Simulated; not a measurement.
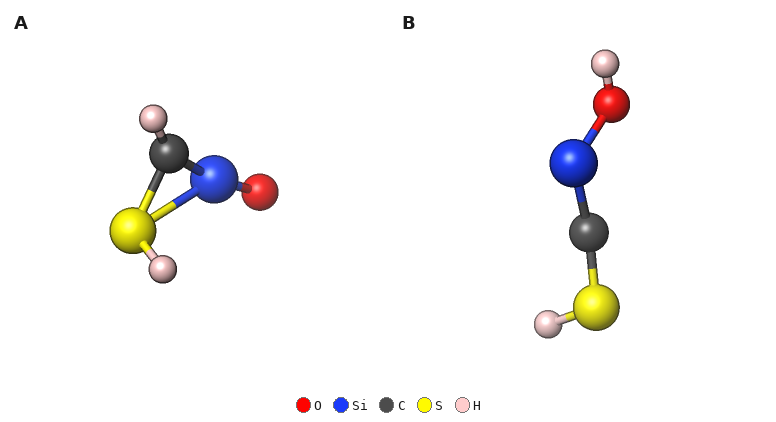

2 stationary structures of one formula. Geometries: PBE0-D4/def2-TZVP. Electronic energies: RHF-CCSD(T) (frozen core)/def2-TZVPP, without zero-point energy. No frequency run is at hand to confirm each as a minimum.

> Which is lowest in energy, and by how much?

A is lowest (C1); B lies 0.287 eV above it (C1).

Give E(B) − E(A) in eV at these levels too: RHF-CCSD(T) (frozen core)/def2-TZVPP; PBE0-D4/def2-TZVP; PBE0-D4/def2-TZVPP; B3LYP-D4/def2-TZVPP; ωB97M-V/def2-TZVPP; PBE-D4/def2-TZVPP; r2SCAN-D4/def2-TZVPP.

```tsv
level	E(B) − E(A) (eV)
RHF-CCSD(T) (frozen core)/def2-TZVPP	+0.287
PBE0-D4/def2-TZVP	+0.378
PBE0-D4/def2-TZVPP	+0.347
B3LYP-D4/def2-TZVPP	+0.163
ωB97M-V/def2-TZVPP	+0.303
PBE-D4/def2-TZVPP	+0.316
r2SCAN-D4/def2-TZVPP	+0.325
```

Time and hardware: 14 timed runs behind this (inputs of 6 atoms) took 1.8 to 60 s of wall time each (median 3.9 s), on 2 threads of Arm Neoverse V2. The hosts were shared, so the times are rough. The program was a development build.
